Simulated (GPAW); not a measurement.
# Screening of a field by alpha-Ga2Se3 ferroelectric layer monolayer

Aim: the dipole that a field along the normal induces in alpha-Ga2Se3 ferroelectric layer monolayer.

Program: GPAW 26.7.0. Level of theory: GPAW, PAW setups; layer in a repeated cell with vacuum, relaxation of atoms and in-plane cell, in the first sound run; inputs show where later runs differ. Results are calculated unless marked as measured.

## (1) Set-up

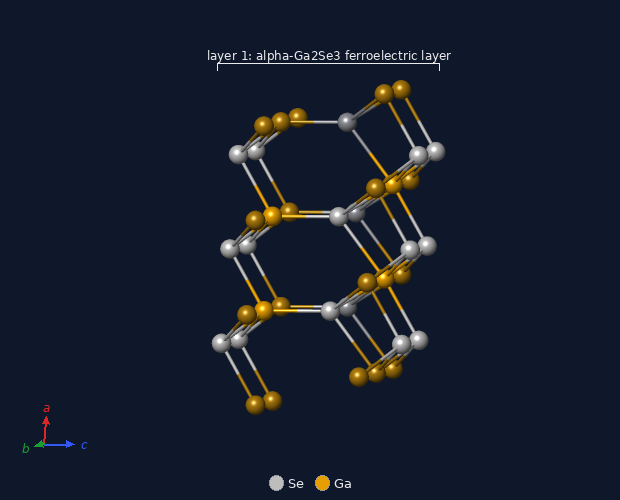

The starting structure, seen from the side, with the c axis across the page (selenium light grey, gallium orange). 2×1×1 cells are drawn. Some periodic images of atoms are drawn too.

The cell holds 5 atoms: 3 Se and 2 Ga. Its edges and angles: a = 3.840 Å, b = 3.840 Å, c = 20.570 Å, α = 90.0°, β = 90.0°, γ = 120.0°. Vacuum lies along c.

## (2) Relaxing the atoms

The atoms are relaxed first, since the surface dipole, and with it the work function, follows the positions of the outer layers.

Input file run.py:

```python
import json
import numpy as np
from ase import Atoms
from ase.filters import FrechetCellFilter
from ase.optimize import BFGS
from gpaw import GPAW, PW

slab = Atoms(
    ['Se', 'Ga', 'Se', 'Ga', 'Se'],
    positions=[
        [0.00000, 0.00000, 7.00000],
        [-0.00000, 2.21703, 8.23952],
        [-0.00000, 2.21703, 10.65952],
        [1.92000, 1.10851, 12.32015],
        [0.00000, 0.00000, 13.57015]],
    cell=[[3.84, 0.0, 0.0], [-1.92, 3.32554, 0.0], [0.0, 0.0, 20.5701]],
    pbc=[True, True, True])

slab.calc = GPAW(mode=PW(600), xc='PBE', kpts={'size': (9, 9, 1), 'gamma': True},
                 occupations={'name': 'fermi-dirac', 'width': 0.05}, nbands='200%',
                 convergence={'density': 1e-05}, maxiter=200,
                 symmetry={'tolerance': 1e-3}, txt='slab.txt')
result = {}
# The in-plane cell is free; stress needs a cell that repeats along all three vectors
path = []
opt = BFGS(FrechetCellFilter(slab, mask=[1, 1, 0, 0, 0, 1]), maxstep=0.2)
opt.attach(lambda: path.append((slab.get_potential_energy(), slab.positions.tolist(), slab.get_forces().tolist())))
result['relaxed'] = bool(opt.run(fmax=0.02, steps=45))
result['path'] = path
result['cell'] = slab.cell.tolist()
print('in-plane lattice', slab.cell.cellpar().round(4)[[0, 1, 5]])
energy = slab.get_potential_energy()
fermi = slab.calc.get_fermi_level()
v = slab.calc.get_electrostatic_potential().mean((0, 1)) - fermi
n = slab.calc.get_pseudo_density().mean((0, 1))
L = slab.cell[2, 2]
z = np.arange(len(v)) * L / len(v)
low, high = slab.positions[:, 2].min(), slab.positions[:, 2].max()
below, above = np.interp([low - 4.8, high + 4.8], z, v)
slopes = [np.interp(x, z, np.gradient(v, z)) for x in (low - 4.8, high + 4.8)]
eps = np.array([[slab.calc.get_eigenvalues(k, s) for k in range(len(slab.calc.get_ibz_k_points()))]
                for s in range(slab.calc.get_number_of_spins())]) - fermi
top, bottom = eps[eps < 0].max(), eps[eps > 0].min()
dipole = slab.get_dipole_moment()[2]
print(f'energy {energy:.4f} eV, Fermi level {fermi:.4f} eV, dipole {dipole:.5f} e A')
print(f'potential 4.8 A off the faces, from the Fermi level: lower {below:.4f} eV, upper {above:.4f} eV')
print(f'slope of the potential there: lower {slopes[0]:.5f}, upper {slopes[1]:.5f} eV/A')
print(f'nearest levels on the mesh: {top:.4f} and {bottom:.4f} eV')
print('magnetic moment', round(slab.get_magnetic_moment(), 3))
result.update(energy=energy, fermi=fermi, dipole=dipole, below=below, above=above, slopes=slopes, edges=[top, bottom],
              z=z.tolist(), v=v.tolist(), n=n.tolist(), positions=slab.positions.tolist(),
              forces=slab.get_forces(apply_constraint=False).tolist(), moments=slab.get_magnetic_moments().tolist())
json.dump(result, open('result.json', 'w'))
```

Started as:

```console
> OMP_NUM_THREADS=1 OPENBLAS_NUM_THREADS=1 python run.py
```

Output:

```text
Step          Energy          fmax
BFGS:    0      -18.827075        0.651035
BFGS:    1      -18.834896        0.561569
BFGS:    2      -18.860385        0.427691
BFGS:    3      -18.863869        0.390264
BFGS:    4      -18.873516        0.234620
BFGS:    5      -18.874738        0.205220
BFGS:    6      -18.878676        0.055712
BFGS:    7      -18.878966        0.052267
BFGS:    8      -18.879180        0.053158
BFGS:    9      -18.879376        0.046619
BFGS:   10      -18.879684        0.032119
BFGS:   11      -18.879847        0.032609
BFGS:   12      -18.879899        0.022128
BFGS:   13      -18.879915        0.011949
in-plane lattice [  3.8425   3.8425 120.    ]
energy -18.8799 eV, Fermi level -0.4203 eV, dipole -0.13471 e A
potential 4.8 A off the faces, from the Fermi level: lower 4.7854 eV, upper 5.2113 eV
slope of the potential there: lower -0.09265, upper -0.09258 eV/A
nearest levels on the mesh: -0.5408 and 0.4213 eV
magnetic moment 0.0
```

It took 7.3 min on 1 thread of Intel Xeon Platinum 8375C at 2.90GHz (Ice Lake), shared host; peak memory 0.4 GiB.

Numbers from this step:

```yaml
dipole_along_the_normal: -0.1347 e·Å
levels_nearest_the_fermi_level_on_the_mesh: -0.5408, 0.4213 eV from the Fermi level
```

The electrostatic potential energy of an electron (without an applied field's), less the Fermi level, planar mean oscillates, so the rows of the table below give means over windows of 2 Å about each position, cut where the curve ends. Its maxima inside the range that stand out by 2 % of the span (Å: eV): 7.8: -8.18, 9.5: 2.18, 11.5: -2.24, 12.8: -5.79. Its minima: 7.1: -15.8, 8.2: -9.81, 10.6: -13.6, 12.3: -8.79, 13.5: -14.4.

Table of electrostatic potential energy of an electron (without an applied field's), less the Fermi level, planar mean by z; means over each step:

| z (Å) | electrostatic potential energy of an electron (without an applied field's), less the Fermi level, planar mean (eV) |
| --- | --- |
| 0 | 4.95 |
| 2 | 4.82 |
| 4 | 4.62 |
| 6 | 0.297 |
| 8 | -9.06 |
| 10 | -3.83 |
| 12 | -5.69 |
| 14 | -3.87 |
| 16 | 5.34 |
| 18 | 5.24 |
| 20 | 5.08 |

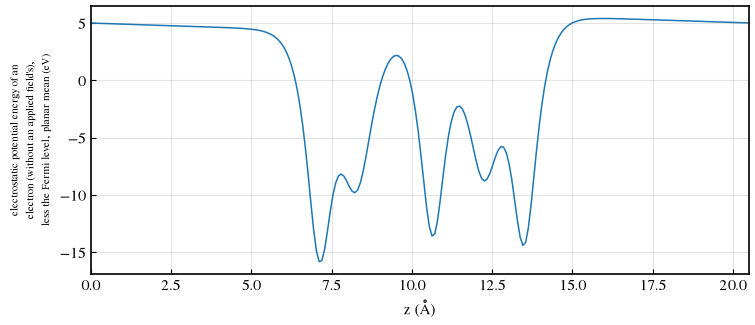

Electrostatic potential energy of an electron (without an applied field's), less the Fermi level, planar mean, plotted against z.

The pseudo valence density, planar mean oscillates, so the rows of the table below give means over windows of 2 Å about each position, cut where the curve ends. Its maxima inside the range that stand out by 2 % of the span (Å: e/Å³): 6.7: 0.293, 7.5: 0.398, 8.7: 0.139, 10.3: 0.291, 11.1: 0.334, 13.0: 0.385, 13.9: 0.294. Its minima: 7.0: 0.198, 8.4: 0.0529, 9.3: 0.108, 10.6: 0.171, 12.2: 0.0518, 13.5: 0.178.

The pseudo valence density, planar mean by z; means over each step:

```csv
z (Å),"pseudo valence density, planar mean (e/Å³)"
2,1.7e-6
4,6.4e-4
6,0.114
8,0.208
10,0.193
12,0.223
14,0.196
16,0.00427
18,1.2e-5
```

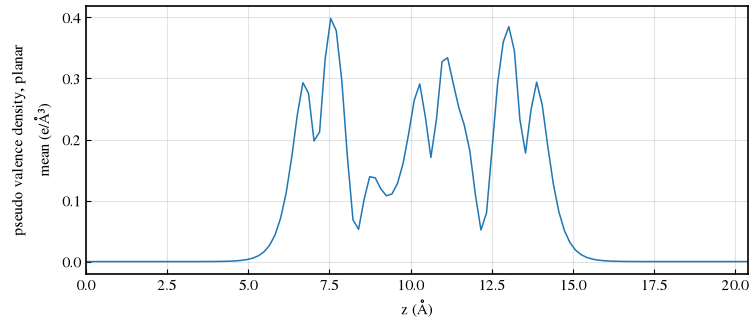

Pseudo valence density, planar mean, plotted against z.

The relaxation lowered the energy of the cell by 0.0528 eV (energies extrapolated to zero smearing; the optimiser's log prints free energies). The largest force left on a free atom is 0.012 eV/Å.

## (3) The slab's potential

With the geometry fixed, the planar mean of the potential gives the vacuum level on each side.

This step: GPAW, PAW setups; slab in vacuum (GPAW 26.7.0).

The cell differs from the one that the last finished run ended in (c 20.570 → 20.373 Å).

Edit run.py of step 2 so:

```diff
@@ -3,4 +3,2 @@
 from ase import Atoms
-from ase.filters import FrechetCellFilter
-from ase.optimize import BFGS
 from gpaw import GPAW, PW
@@ -11,22 +9,15 @@
         [0.00000, 0.00000, 7.00000],
-        [-0.00000, 2.21703, 8.23952],
-        [-0.00000, 2.21703, 10.65952],
-        [1.92000, 1.10851, 12.32015],
-        [0.00000, 0.00000, 13.57015]],
-    cell=[[3.84, 0.0, 0.0], [-1.92, 3.32554, 0.0], [0.0, 0.0, 20.5701]],
-    pbc=[True, True, True])
+        [0.00000, 2.21846, 8.15283],
+        [0.00000, 2.21846, 10.52632],
+        [1.92124, 1.10922, 12.11846],
+        [-0.00000, 0.00000, 13.37300]],
+    cell=[[3.84247, 0.0, 0.0], [-1.92124, 3.32768, 0.0], [0.0, 0.0, 20.373]],
+    pbc=[True, True, False])
 
-slab.calc = GPAW(mode=PW(600), xc='PBE', kpts={'size': (9, 9, 1), 'gamma': True},
+slab.calc = GPAW(mode=PW(400), xc='PBE', kpts={'size': (9, 9, 1), 'gamma': True},
                  occupations={'name': 'fermi-dirac', 'width': 0.05}, nbands='200%',
                  convergence={'density': 1e-05}, maxiter=200,
+                 poissonsolver={'dipolelayer': 'xy'},
                  symmetry={'tolerance': 1e-3}, txt='slab.txt')
 result = {}
-# The in-plane cell is free; stress needs a cell that repeats along all three vectors
-path = []
-opt = BFGS(FrechetCellFilter(slab, mask=[1, 1, 0, 0, 0, 1]), maxstep=0.2)
-opt.attach(lambda: path.append((slab.get_potential_energy(), slab.positions.tolist(), slab.get_forces().tolist())))
-result['relaxed'] = bool(opt.run(fmax=0.02, steps=45))
-result['path'] = path
-result['cell'] = slab.cell.tolist()
-print('in-plane lattice', slab.cell.cellpar().round(4)[[0, 1, 5]])
 energy = slab.get_potential_energy()
```

Output:

```text
energy -18.8475 eV, Fermi level -0.3771 eV, dipole -0.08084 e A
potential 4.8 A off the faces, from the Fermi level: lower 4.4274 eV, upper 5.5706 eV
slope of the potential there: lower -0.00003, upper 0.00005 eV/A
nearest levels on the mesh: -0.5302 and 0.4103 eV
magnetic moment 0.0
```

Wall time 29 s (1 thread); peak memory 0.21 GiB.

Numbers from this step:

* dipole along the normal: -0.08084 e·Å
* levels nearest the Fermi level on the mesh: -0.5302, 0.4103 eV from the Fermi level
* upper work function: 5.571 eV
* lower work function: 4.427 eV
* upper ionisation energy: 6.101 eV

The electrostatic potential energy of an electron (without an applied field's), less the Fermi level, planar mean oscillates, so the rows of the table below give means over windows of 1.8 Å about each position, cut where the curve ends. Its maxima inside the range that stand out by 2 % of the span (Å: eV): 7.6: -8.22, 9.4: 2.16, 11.4: -2.23, 12.6: -5.81. Its minima: 7.0: -15.9, 8.1: -9.81, 10.5: -13.6, 12.1: -8.72, 13.4: -14.4.

The electrostatic potential energy of an electron (without an applied field's), less the Fermi level, planar mean by z; means over each step:

```csv
z (Å),"electrostatic potential energy of an electron (without an applied field's), less the Fermi level, planar mean (eV)"
0.90,4.49
2.70,4.43
4.50,4.36
6.30,-3.69
8.10,-7.34
9.90,-3.89
11.70,-5.73
13.50,-6.39
15.30,5.19
17.10,5.57
18.90,5.57
```

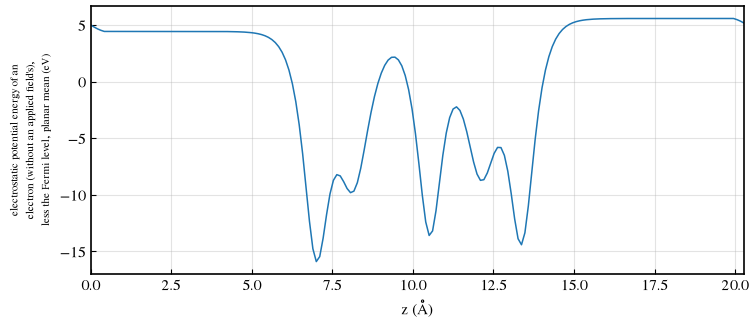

Electrostatic potential energy of an electron (without an applied field's), less the Fermi level, planar mean, plotted against z.

The pseudo valence density, planar mean oscillates, so the rows of the table below give means over windows of 1 Å about each position, cut where the curve ends. Its maxima inside the range that stand out by 2 % of the span (Å: e/Å³): 6.6: 0.296, 7.4: 0.399, 8.7: 0.142, 10.2: 0.289, 11.0: 0.331, 12.9: 0.383, 13.8: 0.292. Its minima: 7.0: 0.187, 8.3: 0.0530, 9.1: 0.108, 10.6: 0.195, 12.1: 0.0494, 13.4: 0.178.

Pseudo valence density, planar mean against z; means over each step:

```csv
z (Å),"pseudo valence density, planar mean (e/Å³)"
3,2.3e-5
4,4.3e-4
5,0.00806
6,0.122
7,0.281
8,0.184
9,0.123
10,0.220
11,0.273
12,0.142
13,0.300
14,0.198
15,0.0245
16,0.00124
17,6.7e-5
18,3.6e-6
```

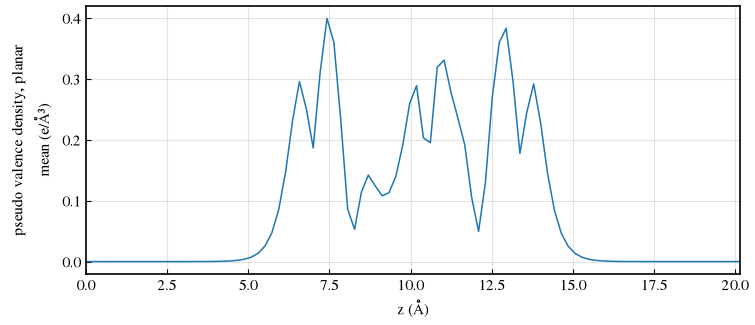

Pseudo valence density, planar mean against z.

The layer is gapped, so the Fermi level lies somewhere inside the gap, set by smearing and numerics, and these work functions are no property of the material; the band edges below the vacuum level are. The potential is flat to 4.9e-5 eV/Å where it is read, so the vacuum is wide enough.

## (4) In a field

A uniform field along the normal polarises the slab; the atoms stay fixed, so this is the electronic response alone.

Edit run.py of step 3 so:

```diff
@@ -4,2 +4,3 @@
 from gpaw import GPAW, PW
+from gpaw.external import ConstantElectricField
 
@@ -20,2 +21,3 @@
                  poissonsolver={'dipolelayer': 'xy'},
+                 external=ConstantElectricField(-0.2, [0, 0, 1]),
                  symmetry={'tolerance': 1e-3}, txt='slab.txt')
```

Output:

```text
energy -18.8753 eV, Fermi level -0.3757 eV, dipole -0.19712 e A
potential 4.8 A off the faces, from the Fermi level: lower 3.6050 eV, upper 6.3949 eV
slope of the potential there: lower 0.00002, upper 0.00011 eV/A
nearest levels on the mesh: -0.5547 and 0.4359 eV
magnetic moment 0.0
```

Elapsed: 58 s, on 1 thread; peak memory 0.3 GiB.

Numbers from this step:

```yaml
dipole_along_the_normal: -0.1971 e·Å
levels_nearest_the_fermi_level_on_the_mesh: -0.5547, 0.4359 eV from the Fermi level
potential_below_the_slab_the_applied_field_s_own_ramp_left_out: 3.605 eV from the Fermi level
potential_above_the_slab_the_applied_field_s_own_ramp_left_out: 6.395 eV from the Fermi level
```

The electrostatic potential energy of an electron (without an applied field's), less the Fermi level, planar mean oscillates, so the rows of the table below give means over windows of 2 Å about each position, cut where the curve ends. Its maxima inside the range that stand out by 2 % of the span (Å: eV): 7.6: -8.69, 9.4: 2.00, 11.4: -2.01, 12.7: -5.36, 18.1: 6.40. Its minima: 7.0: -16.5, 8.1: -10.2, 10.5: -13.5, 12.1: -8.37, 13.4: -13.8.

The electrostatic potential energy of an electron (without an applied field's), less the Fermi level, planar mean by z; means over each step:

```csv
z (Å),"electrostatic potential energy of an electron (without an applied field's), less the Fermi level, planar mean (eV)"
0,3.87
2,3.61
4,3.59
6,-1.69
8,-8.54
10,-4.27
12,-5.45
14,-2.34
16,6.33
18,6.39
20,6.29
```

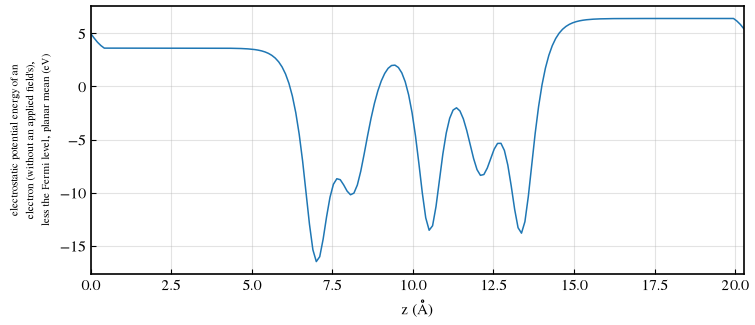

Electrostatic potential energy of an electron (without an applied field's), less the Fermi level, planar mean, plotted against z.

The dipole is now -0.197 e Å, against -0.081 in the run without a field.

## (5) Field on

Edit run.py of step 4 so:

```diff
@@ -21,3 +21,3 @@
                  poissonsolver={'dipolelayer': 'xy'},
-                 external=ConstantElectricField(-0.2, [0, 0, 1]),
+                 external=ConstantElectricField(-0.1, [0, 0, 1]),
                  symmetry={'tolerance': 1e-3}, txt='slab.txt')
```

Output:

```text
energy -18.8585 eV, Fermi level -0.3758 eV, dipole -0.13896 e A
potential 4.8 A off the faces, from the Fermi level: lower 4.0152 eV, upper 5.9819 eV
slope of the potential there: lower -0.00001, upper 0.00008 eV/A
nearest levels on the mesh: -0.5427 and 0.4232 eV
magnetic moment 0.0
```

The job ended after 60 s (1 thread; peak memory 0.3 GiB).

Numbers from this step:

```yaml
dipole_along_the_normal: -0.1390 e·Å
levels_nearest_the_fermi_level_on_the_mesh: -0.5427, 0.4232 eV from the Fermi level
potential_below_the_slab_the_applied_field_s_own_ramp_left_out: 4.015 eV from the Fermi level
potential_above_the_slab_the_applied_field_s_own_ramp_left_out: 5.982 eV from the Fermi level
```

The electrostatic potential energy of an electron (without an applied field's), less the Fermi level, planar mean oscillates, so the rows of the table below give means over windows of 2 Å about each position, cut where the curve ends. Its maxima inside the range that stand out by 2 % of the span (Å: eV): 7.6: -8.46, 9.4: 2.08, 11.4: -2.12, 12.6: -5.59, 18.1: 5.98. Its minima: 7.0: -16.2, 8.1: -10.0, 10.5: -13.6, 12.1: -8.55, 13.4: -14.1.

Electrostatic potential energy of an electron (without an applied field's), less the Fermi level, planar mean against z; means over each step:

| z (Å) | electrostatic potential energy of an electron (without an applied field's), less the Fermi level, planar mean (eV) |
| --- | --- |
| 0 | 4.20 |
| 2 | 4.02 |
| 4 | 4.00 |
| 6 | -1.33 |
| 8 | -8.33 |
| 10 | -4.25 |
| 12 | -5.61 |
| 14 | -2.68 |
| 16 | 5.92 |
| 18 | 5.98 |
| 20 | 5.91 |

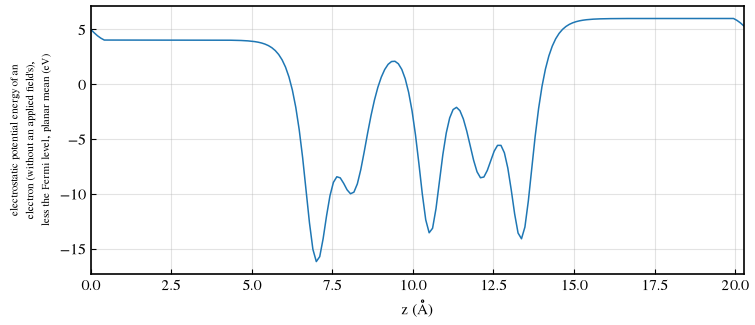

Electrostatic potential energy of an electron (without an applied field's), less the Fermi level, planar mean against z.

The dipole is now -0.139 e Å, against -0.081 in the run without a field.

## (6) In a field

Edit run.py of step 5 so:

```diff
@@ -21,3 +21,3 @@
                  poissonsolver={'dipolelayer': 'xy'},
-                 external=ConstantElectricField(-0.1, [0, 0, 1]),
+                 external=ConstantElectricField(-0.05, [0, 0, 1]),
                  symmetry={'tolerance': 1e-3}, txt='slab.txt')
```

Output:

```text
energy -18.8522 eV, Fermi level -0.3763 eV, dipole -0.10988 e A
potential 4.8 A off the faces, from the Fermi level: lower 4.2210 eV, upper 5.7761 eV
slope of the potential there: lower -0.00002, upper 0.00006 eV/A
nearest levels on the mesh: -0.5365 and 0.4168 eV
magnetic moment 0.0
```

Wall time 61 s (1 thread); peak memory 0.3 GiB.

The electrostatic potential energy of an electron (without an applied field's), less the Fermi level, planar mean oscillates, so the rows of the table below give means over windows of 1.8 Å about each position, cut where the curve ends. Its maxima inside the range that stand out by 2 % of the span (Å: eV): 7.6: -8.34, 9.4: 2.12, 11.4: -2.18, 12.6: -5.70, 18.4: 5.78. Its minima: 7.0: -16.0, 8.1: -9.91, 10.5: -13.6, 12.1: -8.63, 13.4: -14.3.

Electrostatic potential energy of an electron (without an applied field's), less the Fermi level, planar mean against z; means over each step:

```
z (Å)  electrostatic potential energy of an electron (without an applied field's), less the Fermi level, planar mean (eV)
 0.90                                                                                                                4.30
 2.70                                                                                                                4.22
 4.50                                                                                                                4.15
 6.30                                                                                                               -3.86
 8.10                                                                                                               -7.44
 9.90                                                                                                               -3.91
11.70                                                                                                               -5.66
13.50                                                                                                               -6.24
15.30                                                                                                                5.39
17.10                                                                                                                5.77
18.90                                                                                                                5.78
```

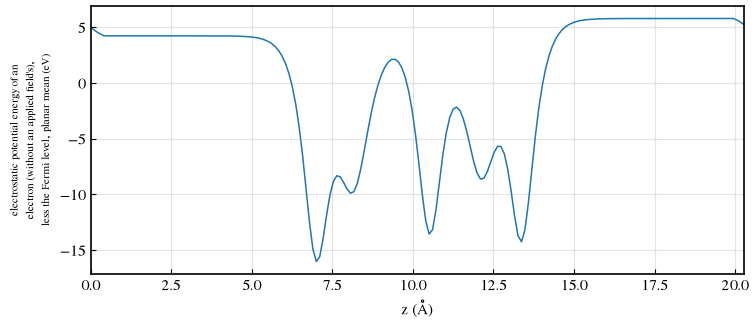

Electrostatic potential energy of an electron (without an applied field's), less the Fermi level, planar mean, plotted against z.

## (7) In a field

Edit run.py of step 6 so:

```diff
@@ -21,3 +21,3 @@
                  poissonsolver={'dipolelayer': 'xy'},
-                 external=ConstantElectricField(-0.05, [0, 0, 1]),
+                 external=ConstantElectricField(0.05, [0, 0, 1]),
                  symmetry={'tolerance': 1e-3}, txt='slab.txt')
```

Output:

```text
energy -18.8442 eV, Fermi level -0.3782 eV, dipole -0.05167 e A
potential 4.8 A off the faces, from the Fermi level: lower 4.6343 eV, upper 5.3656 eV
slope of the potential there: lower -0.00005, upper 0.00004 eV/A
nearest levels on the mesh: -0.5238 and 0.4038 eV
magnetic moment 0.0
```

Wall time 59 s (1 thread); peak memory 0.3 GiB.

(Continued in part 2 of 2.)

[Logs are printed without paths, hosts, clocks, repeated set-up lines and the standing remarks that a program may print on its own settings, such as how far it seeks lower states.]

[Hosts, paths, dates, database ids (printed as entryN), source tags and the programs' standing remarks are cut or masked in the printed files.]
